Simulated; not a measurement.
CH$_{8}$N$_{2}$O$_{2}$Si (SMILES NCN[SiH](O)O)

Input

```
crystal:
  periodic: [false, false, false]
  atoms:
    - { symbol: "N", position_ang: [1.5403, -1.782, 0.9069] }
    - { symbol: C, position_ang: [0.6718, -0.5805, 1.1317] }
    - { symbol: "N", position_ang: [0.0678, -0.2915, -0.1653] }
    - { symbol: Si, position_ang: [-0.9991, 0.9069, -0.381] }
    - { symbol: O, position_ang: [-0.233, 2.2851, -0.5879] }
    - { symbol: O, position_ang: [-1.7833, 0.5083, -1.8012] }
    - { symbol: H, position_ang: [0.9254, -2.4177, 0.432] }
    - { symbol: H, position_ang: [2.2531, -1.4824, 0.216] }
    - { symbol: H, position_ang: [1.2905, 0.2652, 1.5566] }
    - { symbol: H, position_ang: [-0.0823, -0.8198, 1.9071] }
    - { symbol: H, position_ang: [0.8496, -0.0237, -0.7478] }
    - { symbol: H, position_ang: [-2.0087, 0.9476, 0.7563] }
    - { symbol: H, position_ang: [-0.6506, 2.908, -1.2629] }
    - { symbol: H, position_ang: [-1.8544, -0.4526, -1.9317] }
basis:
  gaussian: { orbitals: def2-SVP }
hamiltonian:
  xc: b3lyp
relax:
  f_tol: 0.015
  max_steps: 40
output:
  orbitals: {}
```

Command:

```sh
dft run input.yaml --threads 2 --pin off --max-ram 3072MiB --backend cpu --events-out ev --progress --plain --runs-dir out
```

The fields are those of the relaxed geometry.

Method: RKS B3LYP/def2-SVP.

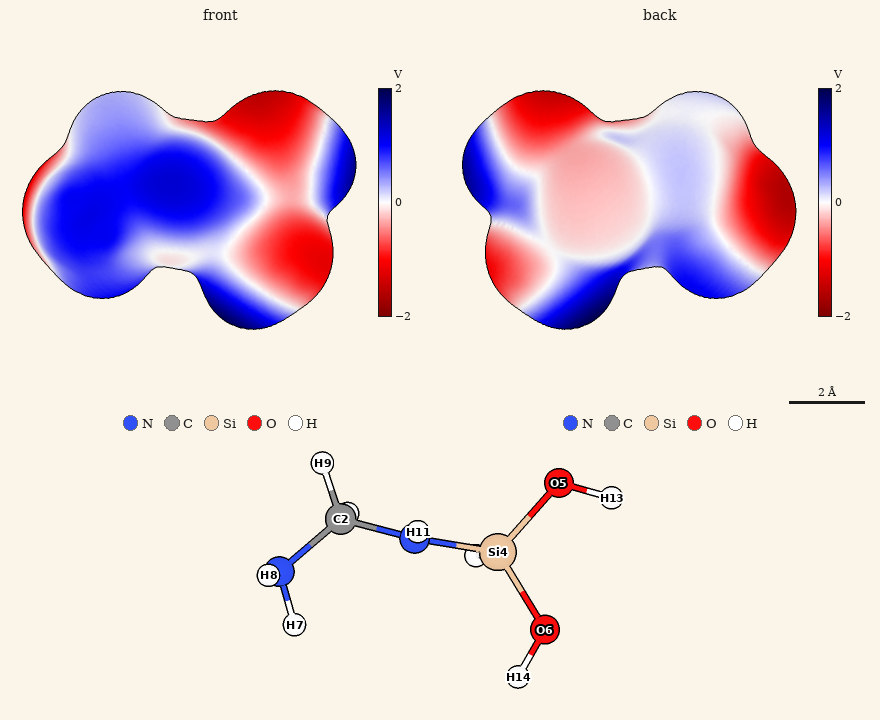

Figure 1. The electrostatic potential painted on the density surface at 0.001 e/bohr³, seen from the front and from behind; red is negative and blue positive. The bare structure is drawn below in the same view.

Describe the electrostatic potential map.

The most negative region (about −1.5 V) lies over N1, the most positive (about +1.9 V) over H14. N1 is a likely acceptor of a hydrogen bond.

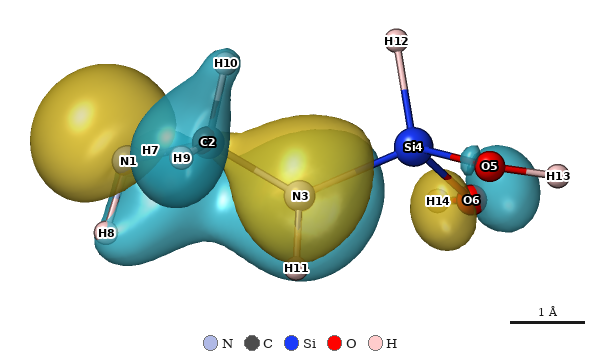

Figure 2. The HOMO−1 at ±0.1 Å⁻³ᐟ² (yellow and cyan are the two phases), seen from one side.

What is the character of this orbital?

It lies mainly on N3 (about 35 %), N1 (about 30 %) and C2 (about 10 %). Its energy is −7.18 eV.

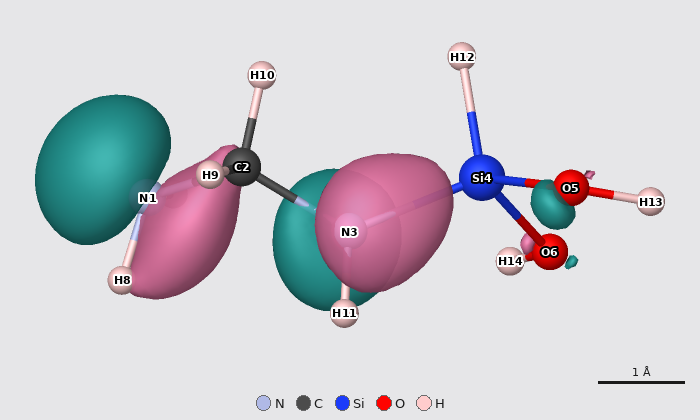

Figure 3. The HOMO at ±0.15 Å⁻³ᐟ² (teal and pink are the two phases), seen from one side.

Where does this orbital lie, and at what energy?

Its weight (Hirshfeld) is mainly on N1 (about 45 %), N3 (about 30 %) and C2 (about 5 %); largely a combination of lone pairs on N1 and N3. Its energy is −6.40 eV.

Run time: the B3LYP/def2-SVP relaxation behind this (14 atoms in its input) took 54 s on 2 threads of Arm Neoverse V1, with a peak memory of 0.31 GiB. The host was shared with other jobs. The program was a development build.
